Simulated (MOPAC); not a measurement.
**PM7-TS run of CH7FOSSi2 (SMILES CO[SiH2]S[SiH2]F)**

Aim: the energy change on altering one bond length of CH7FOSSi2 at PM7-TS, from 2 runs. 

The results are computed with MOPAC 23.2.5.

8 further runs of the same task are left out: 1 that didn't finish, 7 set aside as unsound or not needed.

### 1 The molecule

The species is CH7FOSSi2 (13 atoms), meant as a singlet with charge 0. SMILES: `CO[SiH2]S[SiH2]F`. Geometry: a rough force-field guess. This is one conformer, not always the lowest.

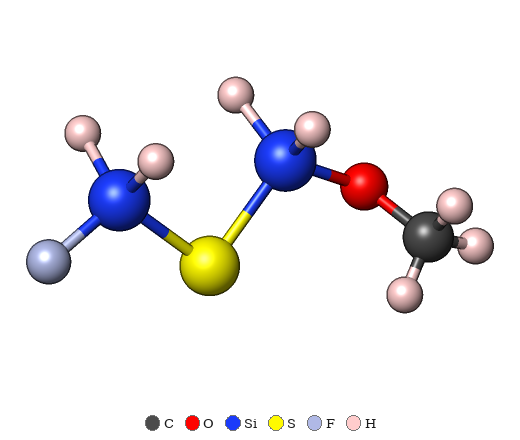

Viewed from a chosen angle; carbon dark grey, oxygen red, silicon blue, sulfur yellow, fluorine light blue, hydrogen pink.

### 2 The energy at PM7-TS

run.mop reads:

```
PM7-TS 1SCF THREADS=1 AUX(PRECISION=6)
PM7-TS energy

C -0.037800 1 -0.875600 1 2.529300 1
O 0.529000 1 -1.403000 1 1.304600 1
Si 0.633000 1 -0.344600 1 0.004100 1
S -1.320300 1 -0.068800 1 -0.789800 1
Si -0.632500 1 1.071100 1 -2.418900 1
F -1.877200 1 1.533300 1 -3.287500 1
H 0.006300 1 -1.660600 1 3.277000 1
H 0.536300 1 -0.022400 1 2.866400 1
H -1.044400 1 -0.650100 1 2.382000 1
H 1.205800 1 0.956500 1 0.367900 1
H 1.490900 1 -0.983500 1 -1.052600 1
H 0.298900 1 0.207600 1 -3.282400 1
H 0.097500 1 2.278800 1 -1.934900 1
```

Launch:

```
$ mopac run.mop
```

run.out:

```text
MOPAC v23.2.5
PM7-TS CALCULATION RESULTS

 *  PM7-TS     - Calculate barrier height using PM7-TS
 *  1SCF       - DO 1 SCF AND THEN STOP
 *  THREADS=1  - MULTI-THREADING NOT USED
 *  AUX        - OUTPUT AUXILIARY INFORMATION
PM7-TS 1SCF THREADS=1 AUX(PRECISION=6)
 PM7-TS energy

   ATOM   CHEMICAL          X               Y               Z
  NUMBER   SYMBOL      (ANGSTROMS)     (ANGSTROMS)     (ANGSTROMS)

     1       C         -0.03780000  *  -0.87560000  *   2.52930000  *
     2       O          0.52900000  *  -1.40300000  *   1.30460000  *
     3      Si          0.63300000  *  -0.34460000  *   0.00410000  *
     4       S         -1.32030000  *  -0.06880000  *  -0.78980000  *
     5      Si         -0.63250000  *   1.07110000  *  -2.41890000  *
     6       F         -1.87720000  *   1.53330000  *  -3.28750000  *
     7       H          0.00630000  *  -1.66060000  *   3.27700000  *
     8       H          0.53630000  *  -0.02240000  *   2.86640000  *
     9       H         -1.04440000  *  -0.65010000  *   2.38200000  *
    10       H          1.20580000  *   0.95650000  *   0.36790000  *
    11       H          1.49090000  *  -0.98350000  *  -1.05260000  *
    12       H          0.29890000  *   0.20760000  *  -3.28240000  *
    13       H          0.09750000  *   2.27880000  *  -1.93490000  *

          CARTESIAN COORDINATES

    NO.       ATOM           X           Y           Z

     1         C         -0.0378     -0.8756      2.5293
     2         O          0.5290     -1.4030      1.3046
     3        Si          0.6330     -0.3446      0.0041
     4         S         -1.3203     -0.0688     -0.7898
     5        Si         -0.6325      1.0711     -2.4189
     6         F         -1.8772      1.5333     -3.2875
     7         H          0.0063     -1.6606      3.2770
     8         H          0.5363     -0.0224      2.8664
     9         H         -1.0444     -0.6501      2.3820
    10         H          1.2058      0.9565      0.3679
    11         H          1.4909     -0.9835     -1.0526
    12         H          0.2989      0.2076     -3.2824
    13         H          0.0975      2.2788     -1.9349

           Empirical Formula: C H7 O Si2 S F  =    13 atoms

      MOLECULAR POINT GROUP   :   C1

      RHF CALCULATION, NO. OF DOUBLY OCCUPIED LEVELS = 19

 -------------------------------------------------------------------------------
 PM7-TS 1SCF THREADS=1 AUX(PRECISION=6)
 PM7-TS energy

     1SCF WAS SPECIFIED, SO BFGS WAS NOT USED
     SCF FIELD WAS ACHIEVED

                              PM7-TS CALCULATION

          FINAL HEAT OF FORMATION =       -138.60288 KCAL/MOL =    -579.91445 KJ/MOL

 *                    *
 * JOB ENDED NORMALLY *
 *                    *

 TOTAL JOB TIME:             0.02 SECONDS

 == MOPAC DONE ==
```

Wall time 0.04 s (1 thread of Arm Neoverse N1, shared host).

### 3 The distorted shape, same level

ch7fossi2.mop reads:

```
1SCF PM7-TS THREADS=1 AUX(PRECISION=6)
CH7FOSSi2 energy

C     -0.180894 1    -1.200635 1     2.438417 1
O      0.385906 1    -1.728035 1     1.213717 1
Si     0.489906 1    -0.669635 1    -0.086783 1
S     -1.463394 1    -0.393835 1    -0.880683 1
Si    -0.775594 1     0.746065 1    -2.509783 1
F     -2.020294 1     1.208265 1    -3.378383 1
H     -0.136794 1    -1.985635 1     3.186117 1
H      0.393206 1    -0.347435 1     2.775517 1
H     -1.187494 1    -0.975135 1     2.291117 1
H      1.205800 1     0.956500 1     0.367900 1
H      1.347806 1    -1.308535 1    -1.143483 1
H      0.155806 1    -0.117435 1    -3.373283 1
H     -0.045594 1     1.953765 1    -2.025783 1
```

Launch:

```
$ mopac ch7fossi2.mop
```

ch7fossi2.out:

```text
MOPAC v23.2.5
PM7-TS CALCULATION RESULTS

 *  PM7-TS     - Calculate barrier height using PM7-TS
 *  1SCF       - DO 1 SCF AND THEN STOP
 *  THREADS=1  - MULTI-THREADING NOT USED
 *  AUX        - OUTPUT AUXILIARY INFORMATION
1SCF PM7-TS THREADS=1 AUX(PRECISION=6)
 CH7FOSSi2 energy

   ATOM   CHEMICAL          X               Y               Z
  NUMBER   SYMBOL      (ANGSTROMS)     (ANGSTROMS)     (ANGSTROMS)

     1       C         -0.18089400  *  -1.20063500  *   2.43841700  *
     2       O          0.38590600  *  -1.72803500  *   1.21371700  *
     3      Si          0.48990600  *  -0.66963500  *  -0.08678300  *
     4       S         -1.46339400  *  -0.39383500  *  -0.88068300  *
     5      Si         -0.77559400  *   0.74606500  *  -2.50978300  *
     6       F         -2.02029400  *   1.20826500  *  -3.37838300  *
     7       H         -0.13679400  *  -1.98563500  *   3.18611700  *
     8       H          0.39320600  *  -0.34743500  *   2.77551700  *
     9       H         -1.18749400  *  -0.97513500  *   2.29111700  *
    10       H          1.20580000  *   0.95650000  *   0.36790000  *
    11       H          1.34780600  *  -1.30853500  *  -1.14348300  *
    12       H          0.15580600  *  -0.11743500  *  -3.37328300  *
    13       H         -0.04559400  *   1.95376500  *  -2.02578300  *

          CARTESIAN COORDINATES

    NO.       ATOM           X           Y           Z

     1         C         -0.1809     -1.2006      2.4384
     2         O          0.3859     -1.7280      1.2137
     3        Si          0.4899     -0.6696     -0.0868
     4         S         -1.4634     -0.3938     -0.8807
     5        Si         -0.7756      0.7461     -2.5098
     6         F         -2.0203      1.2083     -3.3784
     7         H         -0.1368     -1.9856      3.1861
     8         H          0.3932     -0.3474      2.7755
     9         H         -1.1875     -0.9751      2.2911
    10         H          1.2058      0.9565      0.3679
    11         H          1.3478     -1.3085     -1.1435
    12         H          0.1558     -0.1174     -3.3733
    13         H         -0.0456      1.9538     -2.0258

           Empirical Formula: C H7 O Si2 S F  =    13 atoms

      MOLECULAR POINT GROUP   :   C1

      RHF CALCULATION, NO. OF DOUBLY OCCUPIED LEVELS = 19

 -------------------------------------------------------------------------------
 1SCF PM7-TS THREADS=1 AUX(PRECISION=6)
 CH7FOSSi2 energy

     1SCF WAS SPECIFIED, SO BFGS WAS NOT USED
     SCF FIELD WAS ACHIEVED

                              PM7-TS CALCULATION

          FINAL HEAT OF FORMATION =       -122.39831 KCAL/MOL =    -512.11452 KJ/MOL

 *                    *
 * JOB ENDED NORMALLY *
 *                    *

 TOTAL JOB TIME:             0.03 SECONDS

 == MOPAC DONE ==
```

It took 0.04 s on 1 thread of Arm Neoverse N1, shared host.

### 4 Results

Level: PM7-TS.

```
                                                           quantity            value
                                     first shape: heat of formation  -138.6 kcal/mol
                                 distorted shape: heat of formation  -122.4 kcal/mol
energy change with the Si3–H10 bond stretched from 1.467 to 1.834 Å         0.703 eV
```

What this shows: With the Si3–H10 bond stretched from 1.467 to 1.834 Å the energy rises by 0.70 eV (16.2 kcal/mol). The first shape isn't relaxed at this level, so the change isn't measured from a minimum.
